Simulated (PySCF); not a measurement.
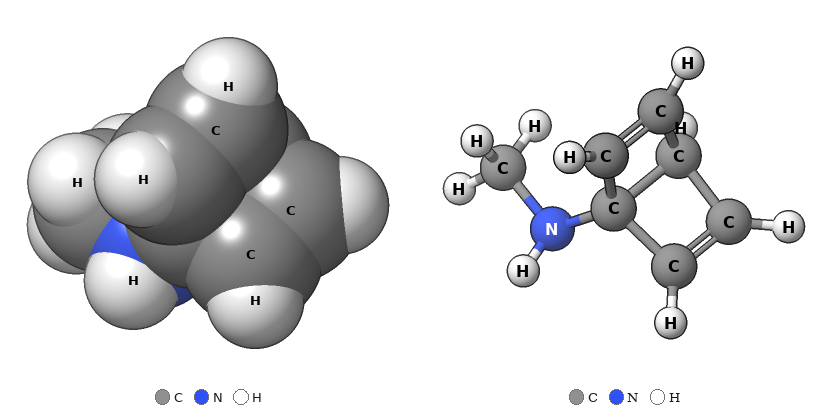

The same structure drawn twice, from different directions.

Computed geometry: GFN2-xTB optimisation. No frequency run is at hand to confirm it as a minimum.

Question: Count the atoms of each element.

Answer: C₇H₉N, 17 atoms: 7 carbon, 9 hydrogen and 1 nitrogen.

Question: Describe its rings.

Answer: Independent rings (smallest set): 2 of 4 members.

Question: Name functional groups in it.

Answer: Among them: secondary amine, alkene.

Question: Count the bonded pairs by element.

Answer: 8 C–H, 7 C–C, 2 C–N, 1 N–H.

Question: Write the SMILES.

Answer: CN[C@]12C=C[C@H]1C=C2

More results for the same structure follow; atom numbers are the same in all pictures, views and colours differ.

### Geometry

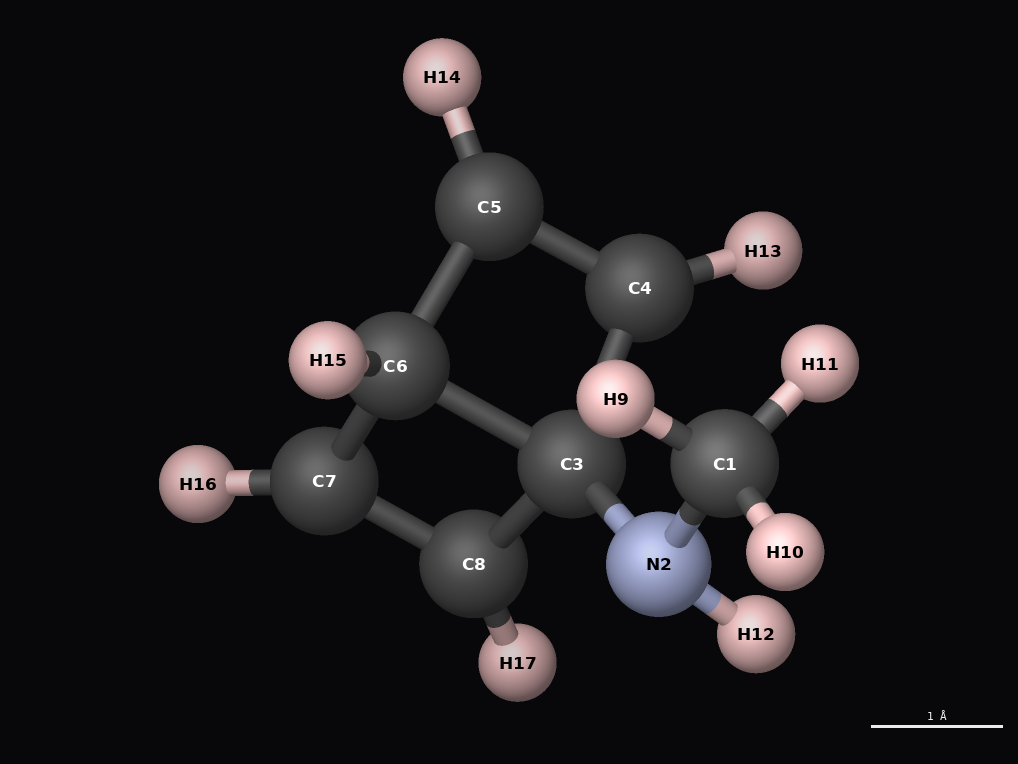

No frequency run is at hand to confirm it as a minimum.

Give these bond angles: N2–C3–C4, N2–C3–C6, N2–C3–C8, C3–C4–C5, C3–C6–C5, C3–C8–H17, C4–C3–C6, C4–C5–H14, C5–C4–H13, C6–C3–C8, C6–C7–C8, C6–C7–H16.

```
    angle  degrees
 N2–C3–C4    122.9
 N2–C3–C6    124.0
 N2–C3–C8    117.0
 C3–C4–C5     93.9
 C3–C6–C5     85.7
C3–C8–H17    130.4
 C4–C3–C6     85.3
C4–C5–H14    134.5
C5–C4–H13    134.6
 C6–C3–C8     85.4
 C6–C7–C8     94.7
C6–C7–H16    130.6
```

### Electronic properties

No frequency run is at hand to confirm it as a minimum. Method: PBE0/pcSseg-1, gas phase (PySCF 2.14.0).

What does the calculation give?

- dipole moment: 0.96 D
- HOMO energy (Kohn–Sham orbital): −6.23 eV
- LUMO energy (Kohn–Sham orbital): −0.41 eV
- HOMO–LUMO gap: 5.82 eV

### Charges

The questions are on IAO charges. No frequency run is at hand to confirm it as a minimum. Properties computed with PBE0/pcSseg-1, gas phase (PySCF 2.14.0).

Question: Which atom carries the highest charge (most positive or least negative)?

Answer: H12 (0.24 e).

Question: And the lowest?

Answer: N2 (−0.40 e).

Give the IAO charges atom by atom.

```csv
atom,value (e)
C1,−0.30
N2,−0.40
C3,0.13
C4,−0.20
C5,−0.15
C6,−0.14
C7,−0.15
C8,−0.16
H9,0.15
H10,0.15
H11,0.11
H12,0.24
H13,0.14
H14,0.15
H15,0.15
H16,0.15
H17,0.15
```

### NMR shielding

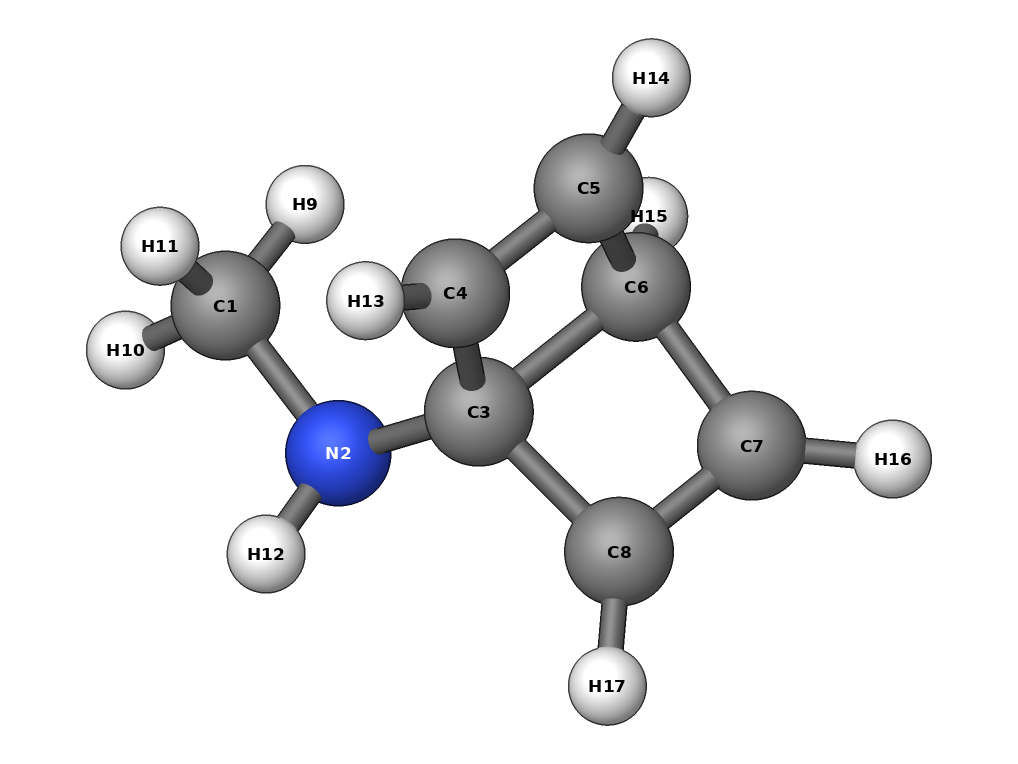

No frequency run is at hand to confirm it as a minimum. Method: GIAO PBE0/pcSseg-1 NMR shielding, non-relativistic, gas phase (PySCF 2.14.0). Principal shieldings σ11 ≤ σ22 ≤ σ33, span Ω = σ33 − σ11, skew κ = 3(σiso − σ22)/Ω.

Give the shielding tensors of the N atoms.

```csv
atom,σ11,σ22,σ33,σiso,Ω,κ
N2,185.3,222.0,250.5,219.3,65.2,−0.12
```

Shieldings and span in ppm.

Timing: the PBE0/pcSseg-1 NMR shielding run behind this (17 atoms in its input) took 30 s of wall time on one thread (processor not recorded).
